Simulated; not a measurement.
# The band structure of WSeS

A single layer of WSeS with a hexagonal cell, 3.2 Å from its lowest to its highest nuclei, with a = 3.207 Å in the plane. The plot shows bands taken from a PBEsol calculation with spin–orbit coupling by the program (a plane-wave cutoff of 420 eV and 9 × 9 × 1 k-points). Dots are the computed points. Zero is the top of the valence band.

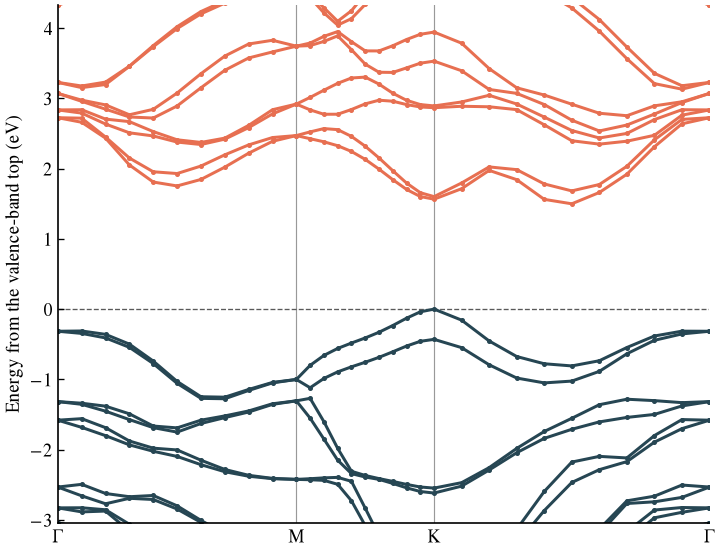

Along this path the valence-band top lies at K and the conduction-band bottom between K and Γ (about 50 % of the way from K). The gap between them is 1.50 eV and indirect; the smallest vertical gap is 1.56 eV, at K. PBEsol as a rule gives too small a gap, so the measured one is probably larger.

```
point  highest filled (eV)  lowest empty (eV)  difference (eV)
    Γ                −0.32               2.72             3.04
    M                −1.00               2.47             3.47
    K                 0.00               1.56             1.56
```

Measured cost: 9.1 s on 8 threads of AMD EPYC 9B14 (Zen 4), shared host (SCF and bands, PBEsol, spin-orbit, WSeS, 3 atoms, k-mesh 9×9×1, cutoff 420 eV).
